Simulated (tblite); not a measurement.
# HfCl2F2 (SMILES [F][Hf]([F])([Cl])[Cl]): GFN1-xTB

What is the vertical singlet–triplet gap of HfCl2F2 at GFN1-xTB? The job is set up through an ASE script.

The results are computed with tblite 0.8.0.

7 further runs of the same task are left out: 7 set aside as unsound or not needed.

### 1 Starting point

HfCl2F2 has 5 atoms, charge 0, and is taken as a singlet. As SMILES, `[F][Hf]([F])([Cl])[Cl]`. The coordinates come from a PBE0-D4/def2-TZVP relaxation.

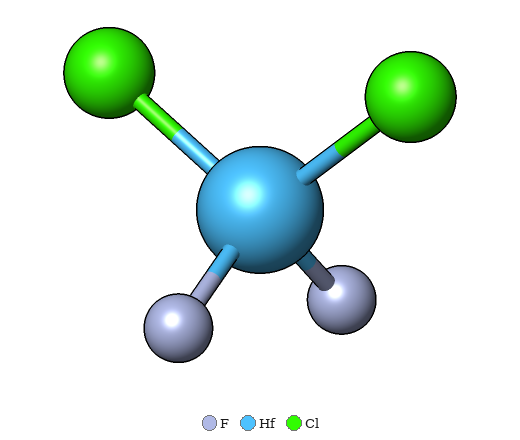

Viewed from a chosen angle; fluorine light blue, hafnium blue, chlorine green.

### 2 Energy and gradient at GFN1-xTB

The input, run.py:

```python
import json
import numpy as np
from ase import Atoms
from tblite.ase import TBLite
from ase.units import Hartree
from ase.units import Debye

atoms = Atoms(
    symbols=["F", "Hf", "F", "Cl", "Cl"],
    positions=[
        [0.183500, -0.587100, 1.835800],
        [0.062100, -0.077800, 0.024100],
        [1.248000, -1.151400, -0.974500],
        [-2.116200, -0.418400, -0.732700],
        [0.672400, 2.161200, -0.194300],
    ],
)
start = atoms.get_positions()

atoms.calc = TBLite(method="GFN1-xTB", accuracy=0.1, spin_polarization=1.0)
print(f"Potential energy: {atoms.get_potential_energy() / Hartree:.6f} Eh")
print(f"Dipole: {np.linalg.norm(atoms.get_dipole_moment()) / Debye:.4f} D")
for a, q in zip(atoms, atoms.get_charges()):
    print(f"{a.symbol}{a.index + 1} {q:+.4f}")
print("Forces (eV/angstrom):")
for a, F in zip(atoms, atoms.get_forces()):
    print(f"{a.symbol:<2} {F[0]:11.6f} {F[1]:11.6f} {F[2]:11.6f}")
json.dump(dict(energy=atoms.get_potential_energy(), forces=atoms.get_forces().tolist(), dipole=atoms.get_dipole_moment().tolist(), charges=atoms.get_charges().tolist(),
               symbols=atoms.get_chemical_symbols(), start=start.tolist(), final=atoms.positions.tolist()), open("results.json", "w"))
```

Run with:

```console
$ python run.py
```

Output:

```text
------------------------------------------------------------
  cycle        total energy    energy error   density error
------------------------------------------------------------
      1     -19.21464560558  -1.9241496E+01   6.5025566E-01
      2     -20.15161509725  -9.3696949E-01   2.7037532E-01
      3     -20.11435796794   3.7257129E-02   1.5014891E-01
      4     -19.84759616166   2.6676181E-01   2.6429969E-01
      5     -20.15900516319  -3.1140900E-01   2.8437490E-02
      6     -20.14048201007   1.8523153E-02   7.3701018E-02
      7     -20.15104763382  -1.0565624E-02   5.3223412E-02
      8     -20.16346884905  -1.2421215E-02   1.1780538E-02
      9     -20.16395956260  -4.9071355E-04   5.1631755E-04
     10     -20.16395855430   1.0083043E-06   5.1668041E-04
     11     -20.16395513485   3.4194492E-06   1.1153510E-03
     12     -20.16395979942  -4.6645720E-06   4.1684044E-05
     13     -20.16395980645  -7.0304402E-09   6.1635267E-07
------------------------------------------------------------

 total:                                   0.017 sec
Potential energy: -20.163960 Eh
Dipole: 0.0005 D
F1 -0.4146
Hf2 +1.3656
F3 -0.4146
Cl4 -0.2682
Cl5 -0.2682
Forces (eV/angstrom):
F    -0.091192    0.333179   -1.124283
Hf    0.379016   -0.460506    0.236542
F    -0.745357    0.679850    0.603452
Cl    0.573512    0.042255    0.208797
Cl   -0.115979   -0.594779    0.075493
```

Wall time 0.35 s (1 thread of Intel Xeon at 2.70GHz, shared host).

### 3 The triplet, same level

The input, calc.py:

```python
import json
import numpy as np
from ase import Atom, Atoms
from tblite.ase import TBLite
from ase.units import kJ, mol as mol_
from ase.units import Debye

atoms = Atoms([
    Atom("F", (0.183500, -0.587100, 1.835800)),
    Atom("Hf", (0.062100, -0.077800, 0.024100)),
    Atom("F", (1.248000, -1.151400, -0.974500)),
    Atom("Cl", (-2.116200, -0.418400, -0.732700)),
    Atom("Cl", (0.672400, 2.161200, -0.194300)),
])
start = atoms.get_positions()

atoms.calc = TBLite(
    method="GFN1-xTB",
    multiplicity=3,
    accuracy=0.1,
    spin_polarization=1.0,
)
print(f"Potential energy: {atoms.get_potential_energy() / (kJ / mol_):.6f} kJ/mol")
print(f"Dipole: {np.linalg.norm(atoms.get_dipole_moment()) / Debye:.4f} D")
for a, q in zip(atoms, atoms.get_charges()):
    print(f"{a.symbol}{a.index + 1} {q:+.4f}")
print("Forces (eV/angstrom):")
for a, F in zip(atoms, atoms.get_forces()):
    print(f"{a.symbol:<2} {F[0]:11.6f} {F[1]:11.6f} {F[2]:11.6f}")
json.dump(dict(energy=atoms.get_potential_energy(), forces=atoms.get_forces().tolist(), dipole=atoms.get_dipole_moment().tolist(), charges=atoms.get_charges().tolist(),
               symbols=atoms.get_chemical_symbols(), start=start.tolist(), final=atoms.positions.tolist()), open("results.json", "w"))
```

Run with:

```console
$ python calc.py
```

Output:

```text
------------------------------------------------------------
  cycle        total energy    energy error   density error
------------------------------------------------------------
      1     -19.63054247673  -1.9657392E+01   5.6078213E-01
      2     -19.95693805629  -3.2639558E-01   2.9905242E-01
      3     -19.45478721878   5.0215084E-01   3.9256938E-01
      4     -19.75190761003  -2.9712039E-01   2.9520760E-01
      5     -18.45074215539   1.3011655E+00   7.0251072E-01
      6     -19.96817687002  -1.5174347E+00   1.7234071E-01
      7     -19.95046175078   1.7715119E-02   1.7948409E-01
      8     -19.99299165432  -4.2529904E-02   1.2087449E-01
      9     -19.99566335006  -2.6716957E-03   8.5066402E-02
     10     -20.00031316813  -4.6498181E-03   6.2408456E-02
     11     -20.00365481786  -3.3416497E-03   5.1242290E-02
     12     -20.00456009286  -9.0527499E-04   4.2693989E-02
     13     -20.00428698888   2.7310397E-04   4.7767271E-02
     14     -20.00702559349  -2.7386046E-03   1.9626328E-02
     15     -20.00755762407  -5.3203058E-04   7.4782961E-03
     16     -20.00753795649   1.9667578E-05   8.0420308E-03
     17     -20.00744355580   9.4400691E-05   1.1540384E-02
     18     -20.00760909949  -1.6554369E-04   4.9634837E-03
     19     -20.00763061989  -2.1520398E-05   3.6834976E-03
     20     -20.00764922283  -1.8602942E-05   8.7890714E-04
     21     -20.00765044104  -1.2182155E-06   5.7283579E-04
     22     -20.00765071866  -2.7761707E-07   1.9053043E-04
     23     -20.00765070586   1.2795550E-08   1.8615065E-04
     24     -20.00765076656  -6.0694305E-08   1.2649734E-04
     25     -20.00765065076   1.1579867E-07   2.9758928E-04
     26     -20.00765081309  -1.6233230E-07   2.5711497E-05
     27     -20.00765081404  -9.4922825E-10   6.2183860E-06
     28     -20.00765081407  -2.9007907E-11   4.1352082E-06
     29     -20.00765081408  -8.4519058E-12   3.0667008E-06
     30     -20.00765081409  -1.5493384E-11   6.5908493E-08
------------------------------------------------------------

 total:                                   0.036 sec
Potential energy: -52530.079985 kJ/mol
Dipole: 2.5052 D
F1 -0.4359
Hf2 +1.1303
F3 -0.4359
Cl4 -0.1293
Cl5 -0.1293
Forces (eV/angstrom):
F    -0.082780    0.069019    0.097972
Hf    0.597240   -0.724539    0.372144
F     0.009176    0.020122   -0.144200
Cl   -0.692630   -0.081249   -0.246059
Cl    0.168994    0.716647   -0.079858
```

It took 0.32 s on 1 thread of Intel Xeon at 2.70GHz, shared host.

### 4 Results

Level: GFN1-xTB.

```
                                        quantity         value
                           singlet: total energy  -20.16396 Eh
                          singlet: dipole moment        0.00 D
               singlet: largest force on an atom    1.176 eV/Å
                           triplet: total energy  -20.00765 Eh
                          triplet: dipole moment        2.51 D
               triplet: largest force on an atom    1.010 eV/Å
vertical energy of the triplet above the singlet      4.253 eV
```

At this shape the triplet lies 4.25 eV (98 kcal/mol) above the singlet. The largest force (singlet) is 1.18 eV/Å: the shape isn't a stationary point for this species at this level. Mulliken charges (singlet) run from -0.41 on F1 to +1.37 on Hf2.
